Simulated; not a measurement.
**Run report: CO (charge +1), geometry relaxation**

System: CO, charge +1, multiplicity 2.
Method: BLYP/cc-pVTZ, UKS.

The starting geometry was optimised with BLYP/cc-pVTZ. Figures and captions count atoms from 1; the log counts them from 0 in places.

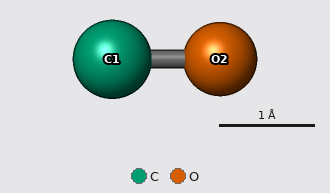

*The starting structure (ball-and-stick view, seen on its broad side; atoms are numbered from 1 in the order of the input).*

Bond lengths as drawn: C–O 1.14 Å.

**Input file**
```yaml
crystal:
  periodic: [false, false, false]
  atoms:
    - {symbol: C, position_ang: [0.486117, -0.157109, 0.250402]}
    - {symbol: O, position_ang: [-0.486117, 0.157109, -0.250402]}
basis:
  gaussian: {orbitals: cc-pVTZ}
hamiltonian: {xc: {name: BLYP}}
relax: {}
total_charge: 1
magnetization: {spin_polarized: true, initial_magnetization: 1}
```

Hardware: 1 thread of Arm Neoverse V2, 24 GiB of memory available, shared host.

Launched with:
```bash
dft run in.yaml --threads 1 --pin off --max-ram 3480MiB --events-out events.jsonl --progress --plain --runs-dir runs
```

**Log**
```
The last accepted step is kept in runs//last_step.txt (removed where the run ends without a failure and the disk answers)
Functional definition: BLYP
  name "BLYP"
  parameter beta = 0.0042
  parameter a = 0.04918
  parameter b = 0.132
  parameter c = 0.2533
  parameter d = 0.349
  exchange = b88_x(beta = beta)
  correlation = lyp_c(a = a, b = b, c = c, d = d)
331 factors; their error is unknown
mean field evaluation 1: about -3051.1001 eV, gradient 7.9e1 eV
mean field evaluation 2: about -2909.2558 eV, gradient 1.7e2 eV
mean field evaluation 4: about -3070.1058 eV, gradient 8.6e0 eV
mean field evaluation 8: about -3070.3690 eV, gradient 6.8e-2 eV
mean field evaluation 16: about -3070.3690 eV, gradient 3.4e-5 eV
mean field -3070.36902644 eV, -112.8339805508 hartree, gradient 3.4e-5 eV, S^2 0.760129; 0 other end points of the search recorded, 0 dependent functions left out
the calculation of the forces begins
reference -3070.36920739 eV, -112.8339872005 hartree; 7, 6 occupied and 53, 54 virtual orbitals, 331 factors
relax step   1: F+E_penalty+E_count = -3070.36902644 eV  Δ(F+E_penalty+E_count) = +0.000e0 eV  max|allowed force component| = 1.290e0 eV/Å  Δτ_max = 0.0000 Å  (29 SCF iters, accepted)
these checks for a lower state are left out or cut short: starts, cluster_reference, orbital_swaps, neighbouring_geometries, increment
331 factors; their error is unknown
mean field -3070.37921339 eV, -112.8343549143 hartree, gradient 1.5e-5 eV, S^2 0.759789; 0 other end points of the search recorded, 0 dependent functions left out
the calculation of the forces begins
reference -3070.37939400 eV, -112.8343615516 hartree; 7, 6 occupied and 53, 54 virtual orbitals, 331 factors
relax step   2: F+E_penalty+E_count = -3070.37921339 eV  Δ(F+E_penalty+E_count) = -1.019e-2 eV  max|allowed force component| = 7.903e-2 eV/Å  Δτ_max = 0.0063 Å  (31 SCF iters, accepted)
these checks for a lower state are left out or cut short: starts, cluster_reference, orbital_swaps, neighbouring_geometries, increment
331 factors; their error is unknown
mean field -3070.37924943 eV, -112.8343562387 hartree, gradient 7.8e-6 eV, S^2 0.759767; 0 other end points of the search recorded, 0 dependent functions left out
the calculation of the forces begins
reference -3070.37943002 eV, -112.8343628751 hartree; 7, 6 occupied and 53, 54 virtual orbitals, 331 factors
relax step   3: F+E_penalty+E_count = -3070.37924943 eV  Δ(F+E_penalty+E_count) = -3.604e-5 eV  max|allowed force component| = 2.847e-3 eV/Å  Δτ_max = 0.0004 Å  (26 SCF iters, accepted)
331 factors; their error is unknown
mean field evaluation 32: about -3070.3869 eV, gradient 4.1e-2 eV
```

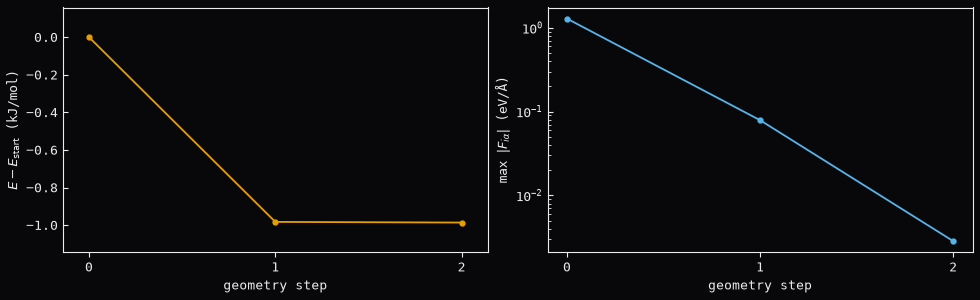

*Progress of the relaxation, step by step (the first geometry is step 0 here and step 1 in the log).*

Over 2 geometry steps the energy falls by 0.99 kJ/mol. Largest force component: 1.3 eV/Å at the start, 0.0028 eV/Å at the end. The largest moves after the best rigid fit, 0.007 Å, are those of C1 and O2. By element the largest moves are C 0.007 Å, O 0.007 Å. Among the contacts that change: C1–O2 1.138 → 1.125 Å. (Atoms are counted from 1 in the order of the input.)

```
mean field -3070.37924943 eV, -112.8343562387 hartree, gradient 7.7e-6 eV, S^2 0.759767; 1 other end points of the search recorded, 0 dependent functions left out
the calculation of the forces begins
reference -3070.37943002 eV, -112.8343628751 hartree; 7, 6 occupied and 53, 54 virtual orbitals, 331 factors
Total energy: -3070.37943002 eV, -112.8343628751 hartree
Atom 0 at     0.480412    -0.155265     0.247464 Å, force     0.002847    -0.000920     0.001467 eV/Å
Atom 1 at    -0.480412     0.155265    -0.247464 Å, force    -0.002847     0.000920    -0.001467 eV/Å
Dipole moment:     0.455910    -0.147346     0.234842 e Å
```

**Trajectory as extended XYZ (Å, eV, eV/Å), 3 frames, from step=1 to step=3**
```
2
Properties=species:S:1:pos:R:3:forces:R:3 step=1 energy=-3070.36903
C     0.4861   -0.1571    0.2504   -1.2896   0.4168  -0.6643
O    -0.4861    0.1571   -0.2504    1.2896  -0.4168   0.6643
2
Properties=species:S:1:pos:R:3:forces:R:3 step=2 energy=-3070.37921
C     0.4808   -0.1554    0.2476   -0.0790   0.0255  -0.0407
O    -0.4808    0.1554   -0.2476    0.0790  -0.0255   0.0407
2
Properties=species:S:1:pos:R:3:forces:R:3 step=3 energy=-3070.37925
C     0.4804   -0.1553    0.2475    0.0028  -0.0009   0.0015
O    -0.4804    0.1553   -0.2475   -0.0028   0.0009  -0.0015
```

**Results in brief**

| quantity | value |
| --- | --- |
| outcome | converged |
| total energy | −112.834363 hartree |
| basis functions | 60 |
| largest force | 0.003 eV/Å |
| ⟨S²⟩ | 0.760 |
| SCF solution under orbital rotations | stable |
| wall time | 2.5 s |
| peak memory | 0.091 GiB |
